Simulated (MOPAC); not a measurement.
# C5H7Cl2F (SMILES FCC(Cl)/C=C/CCl): PM6-D3H4(5 orbitals) (COSMO ε = 3, active occupied 1, ci CI, electric field (0.5, 0, 1.5) V/angstrom, root 1)

Aim: the energy difference between two shapes of C5H7Cl2F at PM6-D3H4(5 orbitals) (COSMO ε = 3, active occupied 1, ci CI, electric field (0.5, 0, 1.5) V/angstrom, root 1), from 2 runs. 

Program for the calculation: MOPAC 23.2.5.

7 further runs of the same task are left out: 4 that didn't finish, 3 set aside as unsound or not needed.

**1. The structure to begin with**

C5H7Cl2F: 15 atoms, total charge 0, spin state singlet. As SMILES, `FCC(Cl)/C=C/CCl`. The shape comes from a force field and isn't a relaxed structure. This is one conformer, not always the lowest.

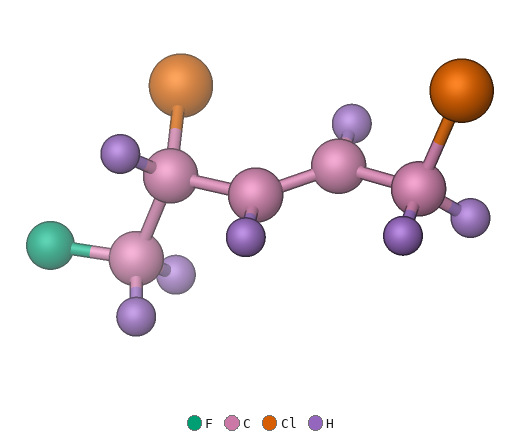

Viewed from a chosen angle; fluorine teal, carbon pink, chlorine orange, hydrogen purple.

**2. The vertical excitations at PM6-D3H4(5 orbitals) (COSMO ε = 3, active occupied 1, ci CI, electric field (0.5, 0, 1.5) V/angstrom, root 1)**

mol.xyz reads:

```xyz
15
C5H7Cl2F
F     -3.519300     0.347700     0.298300
C     -2.322900    -0.219600    -0.020900
C     -1.182400     0.693500     0.427200
Cl    -1.174800     2.186200    -0.559200
C      0.145200    -0.033900     0.420500
C      1.198500     0.144300    -0.398100
C      2.478500    -0.627700    -0.309200
Cl     3.808300     0.471300     0.103700
H     -2.283100    -1.186100     0.492100
H     -2.308800    -0.403700    -1.100300
H     -1.380400     1.031100     1.450100
H      0.234200    -0.782300     1.208800
H      1.161200     0.883800    -1.195600
H      2.439600    -1.410200     0.454400
H      2.706000    -1.094500    -1.271900
```

mol.mop reads:

```
PM6-D3H4 N**2=1.846 NSPA=32 ITRY=60 DAMP=0.2 FIELD=(0.5,0,1.5) PL MECI 1SCF RSOLV=3.0 EPS=3 C.I.=(5,1) AUX(PRECISION=6) T=10M THREADS=1
C5H7Cl2F

F    0.000000  1    0.000000  1    0.000000  1     0   0   0
C    1.362017  1    0.000000  1    0.000000  1     1   0   0
C    1.528164  1  109.753627  1    0.000000  1     2   1   0
Cl   1.789189  1  109.877481  1  291.854533  1     3   2   1
C    1.513829  1  111.475525  1  165.464909  1     3   2   1
C    1.345846  1  128.713179  1  110.634415  1     5   3   2
C    1.497427  1  124.375832  1  179.436962  1     6   5   3
Cl   1.773881  1  109.585735  1  244.244787  1     7   6   5
H    1.094932  1  106.845151  1  120.772125  1     2   1   3
H    1.095078  1  108.200056  1  237.115438  1     2   1   3
H    1.095218  1  108.852002  1   46.305470  1     3   2   1
H    1.090615  1  113.459314  1  289.355148  1     5   3   2
H    1.088236  1  120.590140  1  359.095972  1     6   5   3
H    1.094031  1  112.320599  1    4.157899  1     7   6   5
H    1.093823  1  110.215451  1  125.203687  1     7   6   5
```

Started as:

```bash
obabel mol.xyz -omopin -xk "PM6-D3H4 N**2=1.846 NSPA=32 ITRY=60 DAMP=0.2 FIELD=(0.5,0,1.5) PL MECI 1SCF RSOLV=3.0 EPS=3 C.I.=(5,1) AUX(PRECISION=6) T=10M THREADS=1" -O mol.mop
mopac mol.mop
```

mol.out:

```text
MOPAC v23.2.5
PM6-D3H4 CALCULATION RESULTS
[...]
           Empirical Formula: C5 H7 F Cl2  =    15 atoms
      MOLECULAR POINT GROUP   :   C1
[...]
     SCF FIELD WAS ACHIEVED
[...]
          FINAL HEAT OF FORMATION =        -61.99269 KCAL/MOL =    -259.37742 KJ/MOL
          VAN DER WAALS AREA      =        233.71 SQUARE ANGSTROMS
          DIELECTRIC ENERGY       =         -0.14094 EV
          COSMO AREA              =        233.71 SQUARE ANGSTROMS
          COSMO VOLUME            =        231.52 CUBIC ANGSTROMS
          IONIZATION POTENTIAL    =          9.958546 EV          STATE:   1 SINGLET A
          HOMO LUMO ENERGIES (EV) =         -9.959 -2.514
          NO. OF FILLED LEVELS    =         24
          MOLECULAR WEIGHT        =        157.0147         POINT GROUP:  C1
[...]
                             CARTESIAN COORDINATES
   1    F        0.000000000     0.000000000     0.000000000
   2    C        1.362017000     0.000000000     0.000000000
   3    C        1.878500209     1.438238612     0.000000000
   4   Cl        1.494615714     2.222473132    -1.561667759
   5    C        3.349211186     1.498965106     0.353553049
   6    C        4.392055658     1.817811032    -0.435189074
   7    C        5.817126414     1.858651132     0.022842635
   8   Cl        6.430710515     3.519187517    -0.090238157
   9    H        1.679313082    -0.536157345     0.900408009
  10    H        1.704049115    -0.564825298    -0.873603022
  11    H        1.324235951     2.013298446     0.749399618
  12    H        3.554363980     1.266333106     1.399132201
  13    H        4.238179438     2.064509657    -1.483864185
[...]
              NET ATOMIC CHARGES AND DIPOLE CONTRIBUTIONS
  ATOM NO.   TYPE          CHARGE      No. of ELECS.   s-Pop       p-Pop       d-Pop
    1          F          -0.139031        7.1390     1.97249     5.16654
    2          C          -0.099807        4.0998     1.11965     2.98015
    3          C          -0.140595        4.1406     1.10593     3.03467
    4         Cl           0.069328        6.9307     1.99458     4.92877     0.00732
    5          C          -0.207914        4.2079     1.11348     3.09443
    6          C          -0.106052        4.1061     1.12265     2.98341
    7          C          -0.177892        4.1779     1.10933     3.06856
    8         Cl          -0.194253        7.1943     1.99004     5.19763     0.00659
    9          H           0.060299        0.9397     0.93970
   10          H           0.212382        0.7876     0.78762
   11          H           0.126563        0.8734     0.87344
   12          H           0.061099        0.9389     0.93890
[...]
 DIPOLE           X         Y         Z       TOTAL
 POINT-CHG.    -0.210    -2.375    -2.380     3.369
 HYBRID         0.229     0.138     0.604     0.661
 SUM            0.019    -2.237    -1.776     2.856
[...]
 * JOB ENDED NORMALLY *
[...]
```

Wall time 0.06 s (1 thread of Arm Neoverse N1, shared host).

The roots found:

```tsv
excited state	energy (eV)	label
1	3.086	triplet
2	3.473	singlet
3	3.769	singlet
4	4.296	triplet
5	4.307	singlet
6	6.238	triplet
7	6.244	singlet
8	8.529	singlet
9	8.470	triplet
10	9.780	singlet
11	9.561	triplet
12	9.629	singlet
13	11.571	triplet
14	11.647	singlet
15	12.700	singlet
16	13.107	triplet
17	15.306	singlet
18	16.222	triplet
19	16.437	singlet
20	17.873	triplet
```

**3. The distorted shape at the same level**

mol.xyz reads:

```xyz
15
C5H7Cl2F
F     -3.521627     0.392482     0.303219
C     -2.316758    -0.221148    -0.008228
C     -1.183295     0.660557     0.423199
Cl    -1.150962     2.199352    -0.527661
C      0.140555    -0.051404     0.410608
C      1.177234     0.158942    -0.388288
C      2.465858    -0.622936    -0.301679
Cl     3.797579     0.496041     0.082870
H     -2.276967    -1.184402     0.502096
H     -2.333478    -0.404335    -1.106727
H     -1.377543     1.030056     1.445072
H      0.214023    -0.791706     1.208840
H      1.147929     0.890394    -1.192717
H      2.434739    -1.383742     0.434822
H      2.713320    -1.118754    -1.251806
```

c5h7cl2f.mop reads:

```
PM6-D3H4 1SCF RSOLV=3.0 CHARGE=0 PL ITRY=60 C.I.=(5,1) EPS=3 MECI FIELD=(0.5,0,1.5) N**2=1.846 DAMP=0.2 NSPA=32 THREADS=1 AUX(PRECISION=6)
C5H7Cl2F

F    0.000000  1    0.000000  1    0.000000  1     0   0   0
C    1.387534  1    0.000000  1    0.000000  1     1   0   0
C    1.499424  1  109.376805  1    0.000000  1     2   1   0
Cl   1.809163  1  111.249968  1  294.378838  1     3   2   1
C    1.503205  1  112.632610  1  167.004541  1     3   2   1
C    1.325588  1  128.216417  1  112.116205  1     5   3   2
C    1.509764  1  123.418600  1  179.776992  1     6   5   3
Cl   1.781423  1  108.974429  1  241.623505  1     7   6   5
H    1.090813  1  108.493313  1  121.115384  1     2   1   3
H    1.113794  1  106.324644  1  237.600151  1     2   1   3
H    1.103851  1  109.279178  1   46.034358  1     3   2   1
H    1.091155  1  111.993798  1  289.216683  1     5   3   2
H    1.087652  1  122.098791  1  357.201345  1     6   5   3
H    1.059353  1  112.751932  1    2.592119  1     7   6   5
H    1.099916  1  112.081471  1  122.711438  1     7   6   5
```

Started as:

```bash
obabel mol.xyz -omopin -xk "PM6-D3H4 1SCF RSOLV=3.0 CHARGE=0 PL ITRY=60 C.I.=(5,1) EPS=3 MECI FIELD=(0.5,0,1.5) N**2=1.846 DAMP=0.2 NSPA=32 THREADS=1 AUX(PRECISION=6)" -O c5h7cl2f.mop
mopac c5h7cl2f.mop
```

c5h7cl2f.out, shortened:

```text
MOPAC v23.2.5
PM6-D3H4 CALCULATION RESULTS
[...]
           Empirical Formula: C5 H7 F Cl2  =    15 atoms
      MOLECULAR POINT GROUP   :   C1
[...]
     SCF FIELD WAS ACHIEVED
[...]
          FINAL HEAT OF FORMATION =        -60.17147 KCAL/MOL =    -251.75744 KJ/MOL
          VAN DER WAALS AREA      =        235.87 SQUARE ANGSTROMS
          DIELECTRIC ENERGY       =         -0.14395 EV
          COSMO AREA              =        235.87 SQUARE ANGSTROMS
          COSMO VOLUME            =        233.92 CUBIC ANGSTROMS
          IONIZATION POTENTIAL    =          9.959341 EV          STATE:   1 SINGLET A
          HOMO LUMO ENERGIES (EV) =         -9.959 -2.377
          NO. OF FILLED LEVELS    =         24
          MOLECULAR WEIGHT        =        157.0147         POINT GROUP:  C1
[...]
                             CARTESIAN COORDINATES
   1    F        0.000000000     0.000000000     0.000000000
   2    C        1.387534000     0.000000000     0.000000000
   3    C        1.885011786     1.414492200     0.000000000
   4   Cl        1.445994548     2.263974761    -1.535810537
[...]
              NET ATOMIC CHARGES AND DIPOLE CONTRIBUTIONS
  ATOM NO.   TYPE          CHARGE      No. of ELECS.   s-Pop       p-Pop       d-Pop
    1          F          -0.142113        7.1421     1.97524     5.16688
    2          C          -0.113439        4.1134     1.11902     2.99442
    3          C          -0.134060        4.1341     1.10101     3.03305
    4         Cl           0.054648        6.9454     1.99490     4.94326     0.00719
    5          C          -0.223330        4.2233     1.10552     3.11781
    6          C          -0.081516        4.0815     1.12159     2.95992
    7          C          -0.187673        4.1877     1.10749     3.08018
    8         Cl          -0.189085        7.1891     1.99032     5.19224     0.00653
    9          H           0.065181        0.9348     0.93482
   10          H           0.222427        0.7776     0.77757
   11          H           0.127163        0.8728     0.87284
   12          H           0.064047        0.9360     0.93595
[...]
 DIPOLE           X         Y         Z       TOTAL
 POINT-CHG.     0.041    -2.376    -2.330     3.328
 HYBRID         0.231     0.149     0.608     0.667
 SUM            0.272    -2.227    -1.722     2.828
[...]
 * JOB ENDED NORMALLY *
[...]
```

Wall time 0.06 s (1 thread of Arm Neoverse N1, shared host).

The roots found:

```tsv
excited state	energy (eV)	label
1	3.010	triplet
2	3.707	singlet
3	3.479	singlet
4	4.364	triplet
5	4.375	singlet
6	6.169	triplet
7	6.176	singlet
8	8.703	singlet
9	8.559	triplet
10	9.649	singlet
11	9.600	triplet
12	9.652	singlet
13	11.509	triplet
14	11.595	singlet
15	12.944	singlet
16	13.308	triplet
17	15.512	singlet
18	16.297	triplet
19	16.516	singlet
20	17.699	triplet
```

**4. Summary of results**

Level: PM6-D3H4(5 orbitals) (COSMO ε = 3, active occupied 1, ci CI, electric field (0.5, 0, 1.5) V/angstrom, root 1).

| quantity | value |
| --- | --- |
| first shape: dipole moment | 2.86 D |
| first shape: HOMO–LUMO gap | 7.45 eV |
| first shape: heat of formation | -62.0 kcal/mol |
| first shape: lowest excitation energy within this active space | 3.09 eV |
| distorted shape: dipole moment | 2.83 D |
| distorted shape: HOMO–LUMO gap | 7.58 eV |
| distorted shape: heat of formation | -60.2 kcal/mol |
| distorted shape: lowest excitation energy within this active space | 3.01 eV |
| energy change with the atoms displaced | 0.079 eV |

What this shows: With the atoms displaced the energy rises by 0.08 eV (1.8 kcal/mol). The first shape isn't relaxed at this level, so the change isn't measured from a minimum.
